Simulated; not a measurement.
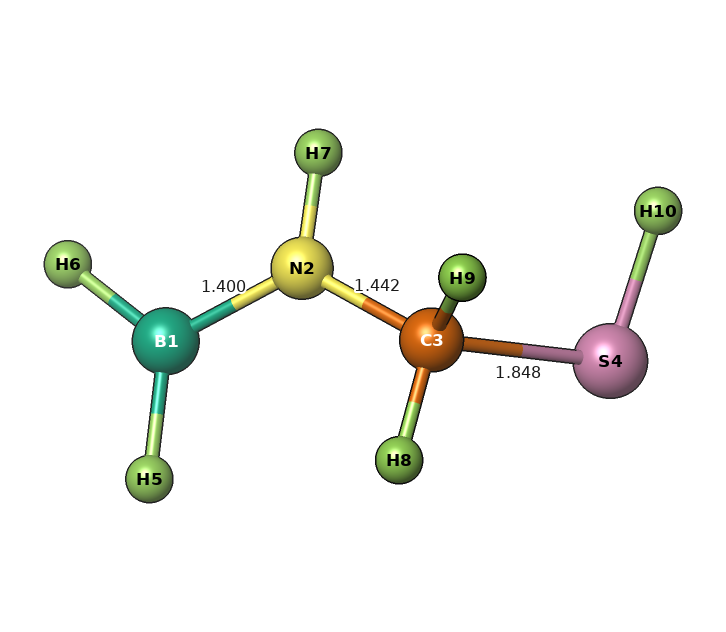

The numbers beside the sticks are distances in Å. Sticks don't show bond order. Computed geometry: PBE-D4/def2-SVP optimisation. No frequency run is at hand to confirm it as a minimum.

**Which of the marked bonds are single, double, triple or aromatic?**

B1–N2 single; N2–C3 single; C3–S4 single.

**Give the structure as SMILES.**

BNCS

Run time: the calculation behind this (10 atoms in its input) took 41 s of wall time on 2 threads of Intel Xeon Platinum 8375C. The host was shared, and the program was a development build.
